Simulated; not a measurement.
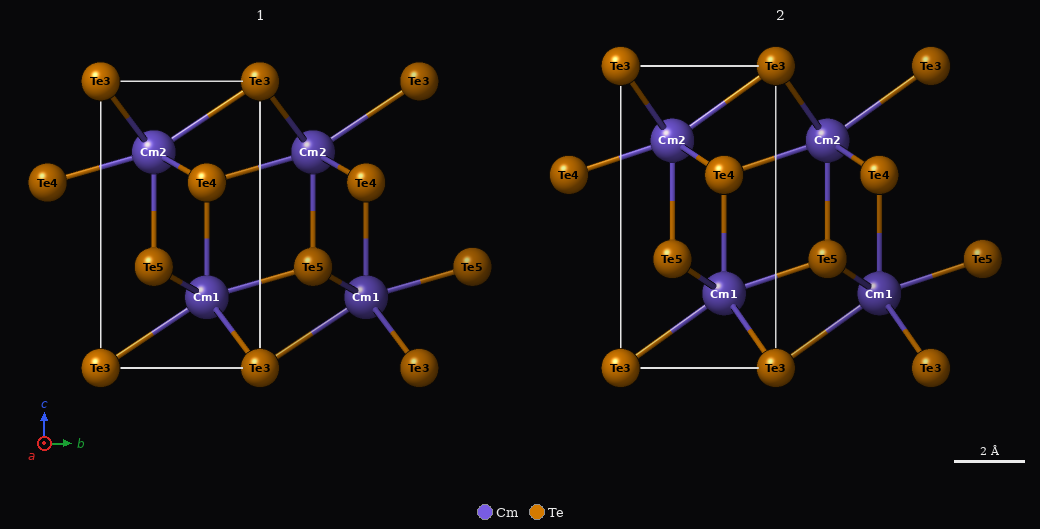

Two geometries of a crystal of Cm₂Te₃ (built on the La2O3 type) (coarse preliminary run), drawn at one scale. One is the start of a relaxation, the other its converged end. The picture is a ball-and-stick view of the cell of the calculation, repeated 1 × 2 × 1 with one cell outlined, seen along the a axis.

Computed with DFT PBEsol, scalar-relativistic, plane waves, PAW. (plane-wave cutoff 420 eV; k-point mesh 4 × 4 × 2; occupations gaussian; smearing width 0.05 eV; collinear spin; cell relaxed at fixed volume; force threshold 0.04 eV/Å; at most 40 steps)

> Which one is relaxed?

Structure 2 is the relaxed one. After 4 accepted moves (5 points after the start) the energy has fallen by 9.4 meV per atom. Largest force component: 0.14 eV/Å at the start, 0.011 eV/Å at the end. The pressure goes from −6.35 to −6.06 GPa. At 1 point the geometry stayed and the basis and grid were re-selected for the new cell (energy shift of less than 0.05 meV per atom at most each time). The largest moves relative to the cell, 0.067 Å, are those of Te4 and Te5. Te5 goes along +c. Largest moves by element: Te 0.067 Å, Cm 0.001 Å. The drawn cell changes at constant volume: a = b 5.321 → 5.183 Å (−2.6 %), c 8.290 → 8.736 Å (+5.4 %). Some distances before and after: Cm1–Te4 3.319 → 3.432 Å, Cm1–Te5 3.196 → 3.154 Å. Among the angles between lasting bonds that change: Cm1–Te3–Cm2 87.7° → 90.7°, Cm1–Te3–Cm1 92.3° → 89.3°, Cm1–Te4–Cm2 106.0° → 108.4°. The space group stays P-3m1 (No. 164). The run may lie on a higher electronic state than the lowest, so the end point isn't shown to be the ground-state structure. The run took 20 s on 4 threads of Arm Neoverse V1, on a shared host, peak memory 0.7 GiB.
